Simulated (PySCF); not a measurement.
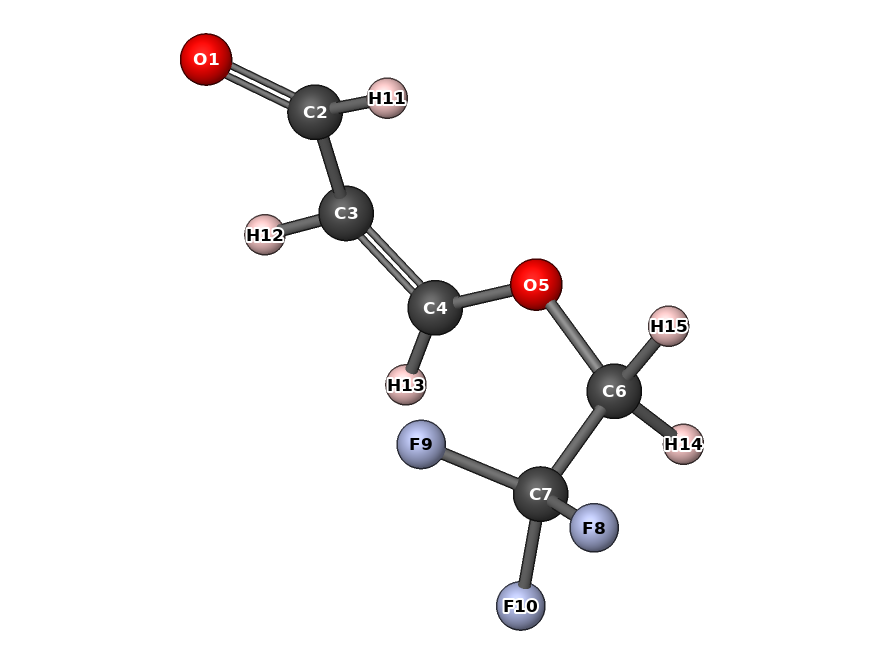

The questions are on isotropic NMR shieldings of the C atoms. Geometry: a frame of a GFN2-xTB molecular-dynamics simulation, not a minimum. Method: GIAO PBE0/pcSseg-1 NMR shielding, non-relativistic, gas phase (PySCF 2.14.0).

Which C atom is the most shielded (lowest chemical shift)?

C6 (106.6 ppm).

Which C atom is the least shielded (highest chemical shift)?

C2 (−10.4 ppm).

How wide is the range of C shifts?

117.0 ppm.

List the isotropic NMR shieldings of the C atoms.

| atom | σ (ppm) |
| --- | --- |
| C2 | −10.4 |
| C3 | 62.5 |
| C4 | 33.2 |
| C6 | 106.6 |
| C7 | 65.3 |

Time and hardware: the PBE0/pcSseg-1 NMR shielding run behind this (15 atoms in its input) took 82 s on one thread (processor not recorded).
